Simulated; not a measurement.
# What other settings do to the phonons of BiP (model cell, started as NiAs type)

Aim: a phonon run on BiP (model cell, started as NiAs type) at the usual settings, then tests of other inputs against it.

Method: DFT PBEsol, scalar-relativistic, plane waves, norm-conserving pseudopotentials.

The structure was built from a prototype and need not be the compound's stable phase.

## Step 1: The structure

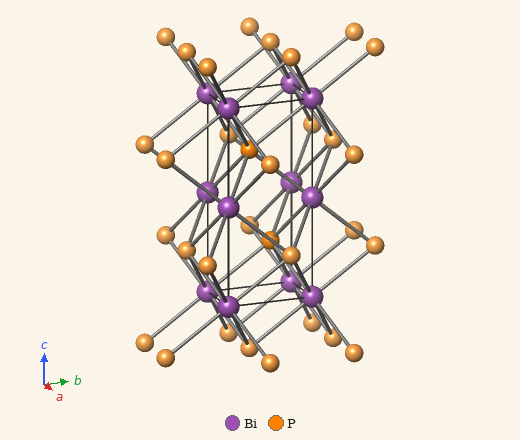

Start, viewed slightly off an axis; bismuth purple, phosphorus orange. Some periodic images of atoms are drawn too.

Structure file:

```cif
data_structure
_symmetry_space_group_name_H-M 'P6_3/mmc'
_symmetry_Int_Tables_number 194
_cell_length_a 3.9681
_cell_length_b 3.9681
_cell_length_c 7.1762
_cell_angle_alpha 90.000
_cell_angle_beta 90.000
_cell_angle_gamma 120.000
_cell_volume 97.86
loop_
_atom_site_label
_atom_site_type_symbol
_atom_site_symmetry_multiplicity
_atom_site_Wyckoff_symbol
_atom_site_fract_x
_atom_site_fract_y
_atom_site_fract_z
_atom_site_occupancy
Bi1 Bi 2 a 0.00000 0.00000 0.00000 1
P1 P 2 c 0.33333 0.66667 0.25000 1
```

## Step 2: Linear response at the zone centre

The cell comes from relaxations at this level that are not shown. The zone centre is the only wavevector solved here; it holds the modes that light can see, as far as symmetry allows. No field response is asked, since the mesh shows no gap.

input.yaml

```yaml
crystal:
  lattice:
    - [3.9681428259, -2.8022e-06, 0.0]
    - [-1.9840689862, 3.4365138941, 0.0]
    - [0.0, 0.0, 7.1762173764]
  atoms:
    - { symbol: Bi, position: [0.0, 0.0, 0.0] }
    - { symbol: Bi, position: [0.0, 0.0, 0.5] }
    - { symbol: P, position: [0.3333333333, 0.6666666667, 0.25] }
    - { symbol: P, position: [0.6666666667, 0.3333333333, 0.75] }
kpoints:
  mp_grid: { grid: [12, 12, 8] }
hamiltonian:
  xc: pbesol
  pseudopotentials: { kind: nc }
scf:
  occupations: { method: methfessel_paxton, width: 0.2 }
output:
  eigenvalues: true
phonons:
  method: dfpt
```

Launch:

```console
dft run input.yaml --threads 4 --pin off --max-ram 7168MiB --backend cpu --events-out ev --progress --plain --runs-dir out
```

Numbers of over 12 decimals in the logs are rounded to 6 here.

Output:

```text
Engine: dft, aarch64-unknown-linux-gnu
Pseudopotentials: kind: nc
Pseudopotential: Bi, nc, valence charge 15, recommended cutoff 897.975746 eV (normal), Bi.nc.paw (PseudoDojo's, or run here from an input of PseudoDojo's: the run reads no file of this project's for it)
Pseudopotential: P, nc, valence charge 5, recommended cutoff 598.650497 eV (normal), P.nc.paw (PseudoDojo's, or run here from an input of PseudoDojo's: the run reads no file of this project's for it)
Functional definition: PBEsol
  exchange = pbesol_x
  correlation = pbesol_c
Crystal: 4 atoms, lattice volume = 97.859 Å³
Basis set: ecut = 897.975746 eV, 5939 PW (Γ), exchange–correlation on 80×80×144 points (8 copies of the dense FFT grid, shifted against one another)
Bands: 24, of which v1, the nominal top of the filled ones, is band 20 counted from 1 (19 counted from 0)
Symmetry: 24 space group operations
k-points: 320 of 1152 (irreducible under 2 space group operations, time reversal used)
Non-local potential: Bi, projectors of the file, l = 0: 2, l = 1: 2, l = 2: 2, l = 3: 2
Non-local potential: P, projectors of the file, l = 0: 2, l = 1: 2, l = 2: 2
Initial density: superposition of atomic densities (chi_scale 0.1, normalization cell, long waves kept (reshape's long-wave potential 0.00 eV rms))
Initial wavefunctions: pseudopotential atomic-orbital guess
Functional: x = pbesol(κ = 0.804, μ = 0.123457), c = pbesol(β = 0.046)
SCF iter   1: F=—  HF=-4821.696984 eV  |F-HF|=—  |Δ(HF+E_count)|=         —  Δρ=2.92e-2  dr2=1.72e0  ethr=3.10e-3  ⟨swp⟩=6.3  Hψ=34643  notcnv=0
preconditioner: auto → Kerker (q_TF=auto, 2.350 Å⁻¹)  [metal: Δε(μ)=0.093 eV  Ē_g=16.174 eV  σ=0.200 eV  W_gap=0.35  n_scr=22 (ndim 8)  ℏωp=23.7 eV  f_vac=0.000  D(μ)=0.90/eV (n_scr^D=2)]
SCF iter   2: F=—  HF=-4821.344627 eV  |F-HF|=—  |Δ(HF+E_count)|=   3.52e-1  S|Δr|=    0.00e0  Δρ=1.51e-2  dr2=4.06e-1  ethr=3.10e-3  ⟨swp⟩=1.4  Hψ=10568  notcnv=0
SCF iter   3: F=—  HF=-4821.248617 eV  |F-HF|=—  |Δ(HF+E_count)|=   9.60e-2  S|Δr|=    0.00e0  Δρ=2.90e-3  dr2=6.66e-3  ethr=1.02e-3  ⟨swp⟩=2.0  Hψ=10675  notcnv=0
SCF iter   4: F=—  HF=-4821.249579 eV  |F-HF|=—  |Δ(HF+E_count)|=   9.63e-4  S|Δr|=    0.00e0  Δρ=4.85e-4  dr2=2.69e-4  ethr=1.67e-5  ⟨swp⟩=2.9  Hψ=14875  notcnv=0
SCF iter   5: F=—  HF=-4821.249634 eV  |F-HF|=—  |Δ(HF+E_count)|=   5.42e-5  S|Δr|=    0.00e0  Δρ=1.73e-4  dr2=2.27e-5  ethr=6.73e-7  ⟨swp⟩=2.9  Hψ=14418  notcnv=0
SCF iter   6: F=—  HF=-4821.249637 eV  |F-HF|=—  |Δ(HF+E_count)|=   2.92e-6  S|Δr|=    0.00e0  Δρ=4.19e-5  dr2=2.88e-6  ethr=5.66e-8  ⟨swp⟩=2.0  Hψ=14135  notcnv=0
SCF iter   7: F=—  HF=-4821.249745 eV  |F-HF|=—  |Δ(HF+E_count)|=   1.09e-4  S|Δr|=    0.00e0  Δρ=7.77e-6  dr2=7.56e-8  ethr=7.20e-9  ⟨swp⟩=2.0  Hψ=10895  notcnv=0
SCF iter   8: F=—  HF=-4821.249745 eV  |F-HF|=—  |Δ(HF+E_count)|=   1.78e-8  S|Δr|=    0.00e0  Δρ=2.75e-6  dr2=6.70e-9  ethr=1.89e-10  ⟨swp⟩=2.3  Hψ=13693  notcnv=0
SCF iter   9: F=—  HF=-4821.249745 eV  |F-HF|=—  |Δ(HF+E_count)|=  2.54e-10  S|Δr|=    0.00e0  Δρ=9.24e-7  dr2=5.06e-10  ethr=1.67e-11  ⟨swp⟩=2.1  Hψ=13707  notcnv=0
SCF iter  10: F=—  HF=-4821.249745 eV  |F-HF|=—  |Δ(HF+E_count)|=  1.29e-10  S|Δr|=    0.00e0  Δρ=1.12e-7  dr2=1.07e-11  ethr=1.27e-12  ⟨swp⟩=2.6  Hψ=14031  notcnv=0
SCF iter  11: F=-4821.249745 eV  HF=-4821.249745 eV  |F-HF|=0.00e0  |Δ(HF+E_count)|=  2.73e-12  S|Δr|=    0.00e0  Δρ=2.47e-8  dr2=3.46e-13  ethr=1.00e-12  ⟨swp⟩=6.8  Hψ=39876  notcnv=0
the search or the solves at the SCF's close seem to have found levels that the self-consistency loop had missed (the run counts 3). By its estimate they hold under 1e-12 electrons; where the run keeps them, the occupations were computed again with them
SCF 1 converged in 11 iterations: F = -4821.249745 eV  dr2 = 3.46e-13
DFPT response loops at Γ: preconditioner auto → Kerker (q_TF=auto, 2.350 Å⁻¹) (partly filled bands, converged f_vac=0.000); β = 1.00, the filter's whole step (`scf.mixing.beta` (0.50) is not read by the response loops under this deck's `scf.mixing.preconditioner`; to damp them name `kerker` or `kerker_dos`, under which they read `scf.mixing.beta`, and type it under 1.00, their step now; both keys bind the ground state too); Broyden in place of MSR1
the run's response loops start from zero, take more passes and end by a threshold: the memory limit or budget leaves too little room for the subspace of the ground state's own states beside the solves, or none could be made (phonons.method)
SCF converged after 11 iterations
Stability not checked: this state was not tested for a lower state beside it, because cold or Methfessel-Paxton smearing, or corrected tetrahedra, fill the levels in a way that the test cannot read (fill_not_monotonic; see scf.lower_state_search)
Free energy (F): -4821.249745 eV
Harris-Foulkes:  -4821.249745 eV  (|F-HF|=0.00e0)
Internal energy: -4821.248203 eV  (E = F + TS)
E sigma→0 (E₀):  -4821.249360 eV
Entropy (-TS):   -0.001543 eV (-0.386 meV/atom)
Fermi energy:    10.339201 eV
--- Per-component energies (eV) ---
  E_band       = -164.374531
  E_kinetic    = 2265.714407
  E_local      = -2776.933769  (includes V_loc(G=0)·N_el)
  E_nonlocal   = -779.711067
  E_hartree    = 963.291494
  E_xc         = -1265.934164
  E_vxc        = -800.027107  (∫ρ·V_xc dr)
  E_ewald      = -3227.675104
  E_smearing   = -0.001543  (= −TS)
  E_closure    = 0.000000  (closes the sum)
  Σ components = -4821.249745   (vs F -4821.249745, Δ=0.00e0)
--- Band table (eV; the first three rows and the last of 320) ---
  k-point 0: bands = [... 16 lower, 8.7116, 9.8026, 9.8026, 10.4599, 11.3443, 12.1884, 12.1884, 12.8070]
  k-point 1: bands = [... 16 lower, 8.7468, 9.7535, 9.7535, 10.2820, 11.5373, 12.1960, 12.1960, 12.7682]
  k-point 2: bands = [... 16 lower, 8.8491, 9.6171, 9.6171, 9.9351, 11.9289, 12.2272, 12.2272, 12.6660]
  k-point 319: bands = [... 16 lower, 6.9190, 6.9190, 9.2235, 9.2235, 10.4922, 10.4922, 13.6893, 13.6893]
--- Phonons (Γ-DFPT): 4 representative perturbations + reference, on 320 of 1152 k-points (Σ response iterations 29) ---
  k mesh reduced under 2 symmetry operations, with k and −k counted as one. Each operation leaves every solved perturbation unchanged. A smaller set is not used because it would not reduce the number of displacements times k-points to solve
  ASR residual: 1.872e-4 → 0.000e0 eV/Å²; symmetrization residual: 6.361e-5 eV/Å²
  ASR residual per site (eV/Å²): 1.87e-4 1.87e-4 1.40e-4 1.40e-4
  Γ frequencies (cm⁻¹): -141.92 0.00 0.00 0.00 40.49 40.49 132.72 134.78 134.78 207.03 207.03 249.52
  non-analytic LO–TO correction: not included (Born effective charges unavailable; polar crystals: no LO–TO splitting at Γ)
```

Wall time 6 min (4 threads of Arm Neoverse V2, shared host); peak memory 5.9 GiB.

This step gave:

- volume per atom: 24.46 Å³
- gap on the k-mesh: 0 eV
- sum-rule residual before enforcement: 1.87e-4 eV/Å²
- point group: 6/mmm
- highest optical mode at the zone centre (no LO-TO term): 249.5 cm⁻¹
- lowest optical zone-centre mode: -141.9 cm⁻¹

Patterns of degenerate modes are one choice out of their space. The modes at Γ (shares of kinetic energy by element, %) (negative means imaginary):

```
mode  frequency (cm⁻¹)  symmetry  Bi %  P %
   1            -141.9       A2u    13   87
   2               0.0  acoustic    87   13
   3               0.0  acoustic    87   13
   4               0.0  acoustic    87   13
   5              40.5       E2u   100    0
   6              40.5       E2u   100    0
   7             132.7       B2u   100    0
   8             134.8       E1u    13   87
   9             134.8       E1u    13   87
  10             207.0       E2g     0  100
  11             207.0       E2g     0  100
  12             249.5       B1g     0  100
```

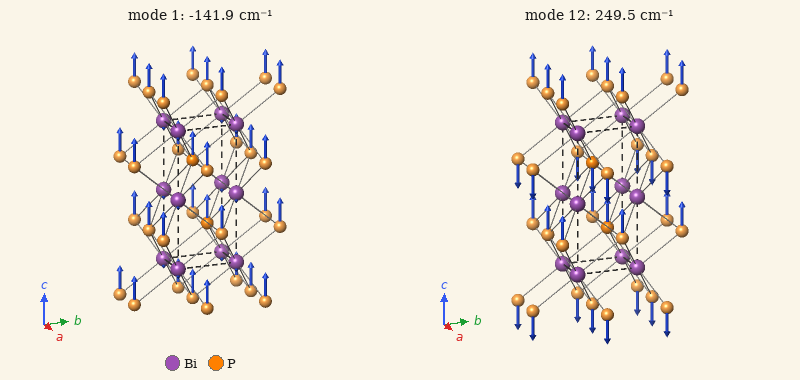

Displacement patterns of modes 1 and 12 at Γ; arrows are exaggerated. Some periodic images of atoms are drawn too.

Before it was imposed, the acoustic sum rule was missed by 1.9e-4 eV/Å². Small misses are needed for a sound result but don't prove that mesh and cutoff are converged. The lowest optical mode is imaginary, 141.9i cm⁻¹, so the energy falls along it.

## Step 3: Test: a larger cell

The change under test: a larger cell. A larger cell should soften most modes. Against the base run the input also has a 2×2×2 q mesh and a cap on SCF iterations.

input.yaml

```yaml
crystal:
  lattice:
    - [4.2062313954, -2.9703e-06, 0.0]
    - [-2.1031131254, 3.6427047278, 0.0]
    - [0.0, 0.0, 7.606790419]
  atoms:
    - { symbol: Bi, position: [0.0, 0.0, 0.0] }
    - { symbol: Bi, position: [0.0, 0.0, 0.5] }
    - { symbol: P, position: [0.3333333333, 0.6666666667, 0.25] }
    - { symbol: P, position: [0.6666666667, 0.3333333333, 0.75] }
kpoints:
  mp_grid: { grid: [12, 12, 8] }
hamiltonian:
  xc: pbesol
  pseudopotentials: { kind: nc }
scf:
  occupations: { method: methfessel_paxton, width: 0.2 }
  max_iter: 50
output:
  eigenvalues: true
phonons:
  method: dfpt
  qmesh: [2, 2, 2]
  temperatures: { t_max: 1000, t_step: 50 }
  qpath:
    path:
      - [[0.0, 0.0, 0.0], [0.5, 0.0, 0.0], [0.33333333, 0.33333333, 0.0], [0.0, 0.0, 0.0], [0.0, 0.0, 0.5], [0.5, 0.0, 0.5], [0.33333333, 0.33333333, 0.5], [0.0, 0.0, 0.5]]
      - [[0.5, 0.0, 0.5], [0.5, 0.0, 0.0]]
      - [[0.33333333, 0.33333333, 0.5], [0.33333333, 0.33333333, 0.0]]
    npoints: 10
```

Output:

```text
Warning: phonons: the dynamical matrix that this run interpolates holds no multipole term above the dipole-dipole one, and a site of this crystal is no centre of inversion, so its interpolated transverse optical and acoustic branches and sound speeds can stay off near Gamma, and the density of states and the thermodynamics with them. What a run solves at a wave vector of phonons.qpoints, Gamma apart, where the deck admits one, is free of this, and under fd what a larger phonons.supercell samples
Engine: dft, aarch64-unknown-linux-gnu
Pseudopotentials: kind: nc
Pseudopotential: Bi, nc, valence charge 15, recommended cutoff 897.975746 eV (normal), Bi.nc.paw (PseudoDojo's, or run here from an input of PseudoDojo's: the run reads no file of this project's for it)
Pseudopotential: P, nc, valence charge 5, recommended cutoff 598.650497 eV (normal), P.nc.paw (PseudoDojo's, or run here from an input of PseudoDojo's: the run reads no file of this project's for it)
Functional definition: PBEsol
  exchange = pbesol_x
  correlation = pbesol_c
Crystal: 4 atoms, lattice volume = 116.552 Å³
Basis set: ecut = 897.975746 eV, 7087 PW (Γ), exchange–correlation on 90×90×160 points (8 copies of the dense FFT grid, shifted against one another)
Bands: 24, of which v1, the nominal top of the filled ones, is band 20 counted from 1 (19 counted from 0)
Symmetry: 24 space group operations
k-points: 95 of 1152
Non-local potential: Bi, projectors of the file, l = 0: 2, l = 1: 2, l = 2: 2, l = 3: 2
Non-local potential: P, projectors of the file, l = 0: 2, l = 1: 2, l = 2: 2
Initial density: superposition of atomic densities (chi_scale 0.1, normalization cell, long waves kept (reshape's long-wave potential 0.00 eV rms))
Initial wavefunctions: pseudopotential atomic-orbital guess
Functional: x = pbesol(κ = 0.804, μ = 0.123457), c = pbesol(β = 0.046)
SCF iter   1: F=—  HF=-4821.136044 eV  |F-HF|=—  |Δ(HF+E_count)|=         —  Δρ=2.80e-2  dr2=2.19e0  ethr=3.10e-3  ⟨swp⟩=6.1  Hψ=10185  notcnv=0
preconditioner: auto → Kerker (q_TF=auto, 2.283 Å⁻¹)  [metal: Δε(μ)=0.073 eV  Ē_g=7.223 eV  σ=0.200 eV  W_gap=0.29  n_scr=22 (ndim 8)  ℏωp=15.4 eV  f_vac=0.000  D(μ)=0.30/eV (n_scr^D=0)]
SCF iter   2: F=—  HF=-4820.713606 eV  |F-HF|=—  |Δ(HF+E_count)|=   4.22e-1  S|Δr|=    0.00e0  Δρ=1.34e-2  dr2=4.15e-1  ethr=3.10e-3  ⟨swp⟩=2.0  Hψ=3336  notcnv=0
SCF iter   3: F=—  HF=-4820.633778 eV  |F-HF|=—  |Δ(HF+E_count)|=   7.98e-2  S|Δr|=    0.00e0  Δρ=3.56e-3  dr2=1.35e-2  ethr=1.04e-3  ⟨swp⟩=2.0  Hψ=2884  notcnv=0
SCF iter   4: F=—  HF=-4820.633835 eV  |F-HF|=—  |Δ(HF+E_count)|=   5.75e-5  S|Δr|=    0.00e0  Δρ=6.47e-4  dr2=1.01e-3  ethr=3.37e-5  ⟨swp⟩=2.1  Hψ=3242  notcnv=0
SCF iter   5: F=—  HF=-4820.633777 eV  |F-HF|=—  |Δ(HF+E_count)|=   5.80e-5  S|Δr|=    0.00e0  Δρ=1.61e-4  dr2=5.33e-5  ethr=2.54e-6  ⟨swp⟩=2.0  Hψ=3122  notcnv=0
SCF iter   6: F=—  HF=-4820.633782 eV  |F-HF|=—  |Δ(HF+E_count)|=   5.33e-6  S|Δr|=    0.00e0  Δρ=2.75e-5  dr2=2.12e-6  ethr=1.33e-7  ⟨swp⟩=2.1  Hψ=3300  notcnv=0
SCF iter   7: F=—  HF=-4820.633754 eV  |F-HF|=—  |Δ(HF+E_count)|=   2.79e-5  S|Δr|=    0.00e0  Δρ=6.50e-6  dr2=7.82e-8  ethr=5.31e-9  ⟨swp⟩=2.3  Hψ=3799  notcnv=0
SCF iter   8: F=—  HF=-4820.633754 eV  |F-HF|=—  |Δ(HF+E_count)|=   1.53e-8  S|Δr|=    0.00e0  Δρ=1.17e-6  dr2=2.00e-9  ethr=1.95e-10  ⟨swp⟩=2.3  Hψ=4078  notcnv=0
SCF iter   9: F=—  HF=-4820.633754 eV  |F-HF|=—  |Δ(HF+E_count)|=  2.62e-10  S|Δr|=    0.00e0  Δρ=5.94e-7  dr2=2.39e-10  ethr=5.00e-12  ⟨swp⟩=2.0  Hψ=4199  notcnv=0
SCF iter  10: F=—  HF=-4820.633754 eV  |F-HF|=—  |Δ(HF+E_count)|=  2.36e-11  S|Δr|=    0.00e0  Δρ=8.35e-8  dr2=1.19e-11  ethr=1.00e-12  ⟨swp⟩=2.1  Hψ=3449  notcnv=0
SCF iter  11: F=-4820.633754 eV  HF=-4820.633754 eV  |F-HF|=1.82e-12  |Δ(HF+E_count)|=  5.46e-12  S|Δr|=    0.00e0  Δρ=2.90e-8  dr2=1.78e-12  ethr=1.00e-12  ⟨swp⟩=7.7  Hψ=13154  notcnv=0
SCF 1 converged in 11 iterations: F = -4820.633754 eV  dr2 = 1.78e-12
[...]
eigensolver tolerance schedule: the retry pair's looser diagonalisation over-reported the residual by 18410.84 of it (diagonalisation noise at an unbounded share of the residual, at the tolerance the schedule requests for it); recorded, not acted on — ethr = c·dr2/N_el stays at c = 1.0e-1
[...]
SCF 2 converged in 6 iterations: F = -4820.633754 eV  dr2 = 5.06e-12
phonons: the bands overlap, so this run is a metal and interpolates without the dipole-dipole term. If the crystal is really an insulator or semiconductor, its LO-TO splitting is missing
NSCF: frozen V_eff on 95 k-points
NSCF: frozen V_eff on 580 k-points
DFPT response loops at q = (0, 0, 0) (fractional): preconditioner auto → Kerker (q_TF=auto, 2.283 Å⁻¹) (partly filled bands, converged f_vac=0.000); β = 1.00, the filter's whole step (`scf.mixing.beta` (0.50) is not read by the response loops under this deck's `scf.mixing.preconditioner`; to damp them name `kerker` or `kerker_dos`, under which they read `scf.mixing.beta`, and type it under 1.00, their step now; both keys bind the ground state too); Broyden in place of MSR1
the response loops of the zone centre start from zero, take more passes and end by a threshold: the memory limit or budget leaves too little room for the subspace of the ground state's own states beside the solves, or none could be made (phonons.method)
NSCF: frozen V_eff on 1160 k-points
NSCF: frozen V_eff on 1160 k-points
DFPT response loops at q = (0, 0, -0.5) (fractional): mixed as the last ones told, above
phonons.qmesh, q = [0.0000, 0.0000, -0.5000]: its response loops start from zero, take more passes and end by a threshold: the memory limit or budget leaves too little room for the subspace of the ground state's own states beside the solves, or none could be made (phonons.method)
```

The job ended after 12 min (4 threads; peak memory 6.8 GiB).

The run was cut off at the time limit after its SCF cycle had converged; no result of it is taken.

The fault put into the input: a cell 6 % too long on each side.

(Part 1 of 2 ends here.)

[Logs are printed without paths, hosts, clocks, repeated set-up lines and the standing remarks that a program may print on its own settings, such as how far it seeks lower states.]

[Hosts, paths, dates, database ids (printed as entryN), source tags and the programs' standing remarks are cut or masked in the printed files.]
